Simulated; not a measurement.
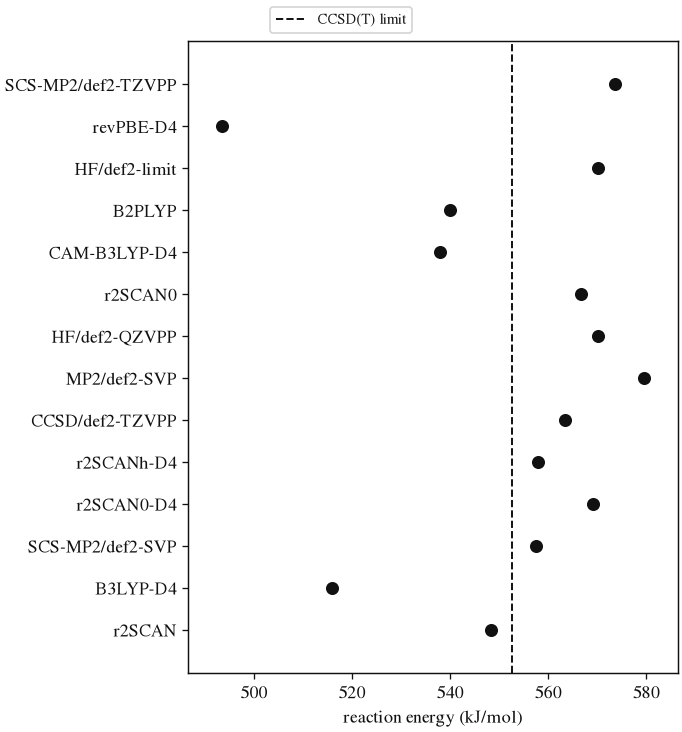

Electronic reaction energy of CH₅FGeO₂ ([CH3][Ge]([OH])([OH])[F]) → CH₃FGe ([CH3][Ge][F]) [singlet] + H₂O₂ (OO) (SMILES in brackets) at several levels (functionals in def2-TZVPP unless a basis is named), isolated molecules at PBE0-D4 triple-zeta geometries, minima by their frequencies, no zero-point or thermal terms. The line is frozen-core CCSD(T) at the basis limit (MP2 extrapolated from triple and quadruple zeta, plus CCSD(T) less MP2 in a smaller set). B2PLYP holds a correlation term that converges slowly with the basis, so part of the distance to the limit is basis error. No dispersion term is added to B2PLYP, r2SCAN0 and r2SCAN. The distance of SCS-MP2/def2-TZVPP, MP2/def2-SVP, CCSD/def2-TZVPP and SCS-MP2/def2-SVP to the limit includes basis error. The limit lies 8.4 kJ/mol from CCSD(T)/def2-TZVPP, so the line itself is uncertain by a part of that.

What do zero-point energy and temperature add?

Answer. Zero-point change −7.6 kJ/mol; at 298.15 K and 1 bar the CCSD(T) limit plus thermal terms gives an enthalpy of reaction of 547.2 and a free energy of 499.4 kJ/mol (harmonic PBE0-D4 modes, ideal gas).

Give the values.

Answer.
```tsv
level	kJ/mol	less CCSD(T) limit
SCS-MP2/def2-TZVPP	573.8	21.1
revPBE-D4	493.5	−59.2
HF/def2-limit	570.3	17.6
B2PLYP	540.1	−12.6
CAM-B3LYP-D4	538.0	−14.6
r2SCAN0	566.8	14.1
HF/def2-QZVPP	570.2	17.5
MP2/def2-SVP	579.6	26.9
CCSD/def2-TZVPP	563.5	10.8
r2SCANh-D4	558.0	5.3
r2SCAN0-D4	569.2	16.5
SCS-MP2/def2-SVP	557.7	5.0
B3LYP-D4	516.0	−36.7
r2SCAN	548.4	−4.3
CCSD(T) limit	552.7	0.0
```

Caveats: no scalar relativity up to krypton; outer-core shells are correlated without core-valence functions, which makes the correlated values less sure.
